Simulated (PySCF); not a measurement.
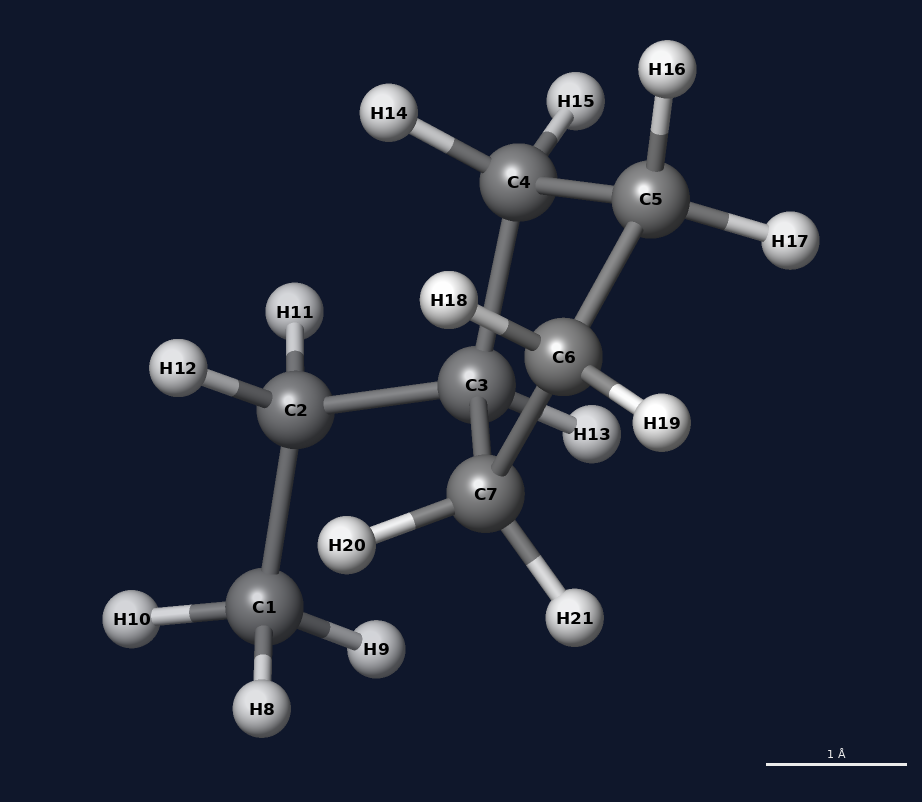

Numbered structure. The geometry was computed by an optimisation with PBE0-D3(BJ)/def2-SVP. No frequency run is at hand to confirm it as a minimum.

What is the geometry at C6?

Answer. C6 has 4 neighbours (C5 at 1.53, C7 at 1.54, H18 at 1.10, H19 at 1.10 Å); the arrangement is tetrahedral.

What is the geometry at C1?

Answer. C1 has 4 neighbours (C2 at 1.52, H8 at 1.10, H9 at 1.10, H10 at 1.10 Å); the arrangement is tetrahedral.

What is the geometry at C3?

Answer. C3 has 4 neighbours (C2 at 1.52, C4 at 1.53, C7 at 1.55, H13 at 1.11 Å); the arrangement is tetrahedral.

How are the neighbours of atom 5 arranged?

Answer. C5 has 4 neighbours (C4 at 1.52, C6 at 1.53, H16 at 1.10, H17 at 1.10 Å); the arrangement is tetrahedral.

What is the dihedral angle C4–C5–C6–C7?

Answer. 36° in size, that is gauche.

Cost: the PBE0-D3(BJ)/def2-SVP geometry optimisation behind this (21 atoms in its input) took 48 s of wall time on one thread (processor not recorded).
